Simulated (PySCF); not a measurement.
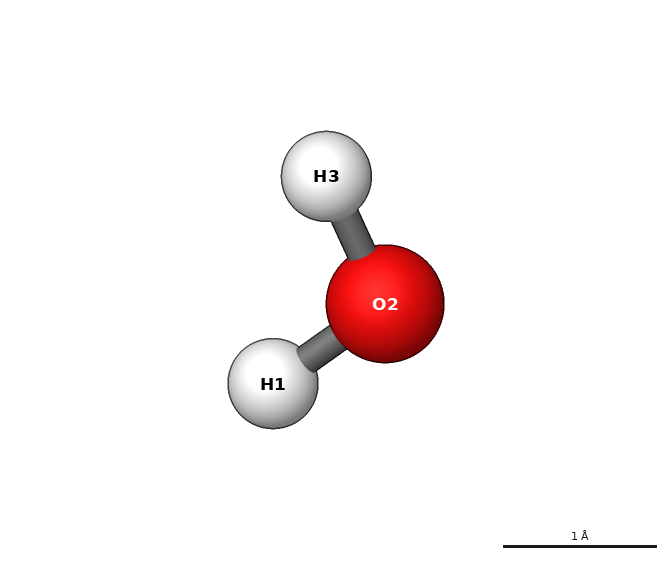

The atoms are numbered. The geometry was computed by an optimisation with PBE0-D4/def2-TZVP. No frequency run is at hand to confirm it as a minimum.

Give these bond angles: H1–O2–H3.

| angle | degrees |
| --- | --- |
| H1–O2–H3 | 105.1 |

The PBE0-D4/def2-TZVP relaxation behind this (3 atoms in its input) took 2.3 s of wall time on 4 threads of Intel Xeon 6975P-C. The host was shared with other jobs, which can slow a run.
